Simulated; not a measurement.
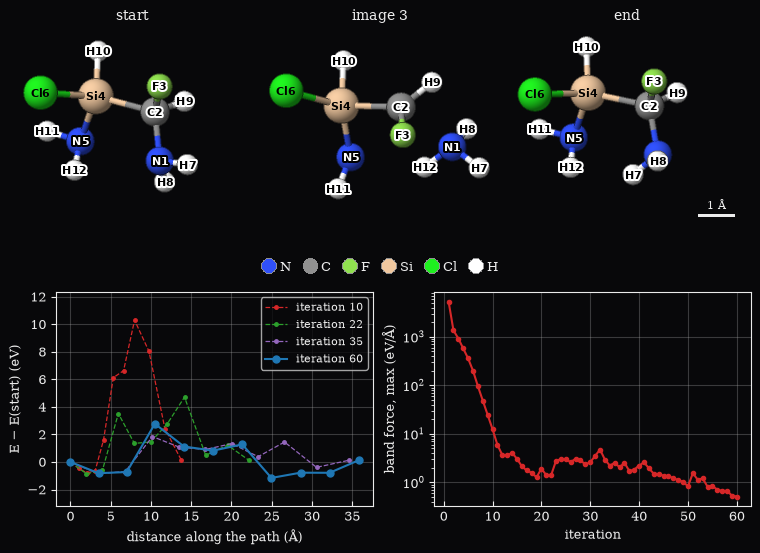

A nudged-elastic-band calculation for CH$_{6}$ClFN$_{2}$Si. Images are numbered from 0 (start) to 10 (end). The plot follows the band through its iterations. Style: ball-and-stick. Shown at a tilt.

The calculation used RKS PBE-D4/def2-SVP. Settings: 9 movable images; climbing image; force threshold 0.05 eV/Å; iteration limit 60; starting path through a guess of the saddle point; end points as typed, not relaxed.

> Judge this run.

The result isn't final. The band hadn't converged when the run stopped after 60 iterations. The largest component of the band force went from 5300 to 0.51 eV/Å. The barrier read from it is provisional: over the last two iterations the highest image moved from 2.67 eV to 2.77 eV. The end points weren't relaxed, so energies relative to them aren't barriers between minima. The first iteration put the highest image at 1832.54 eV. Relative to the start the highest point is image 3 at +2.77 eV and the end lies at +0.13 eV, but the profile dips to −1.16 eV at image 7 on the way, so there may be more than one step; on an unconverged band the side maxima are provisional.

Cost: 24 min on 2 threads of Arm Neoverse V1, with other jobs on the host, peak memory 0.26 GiB.
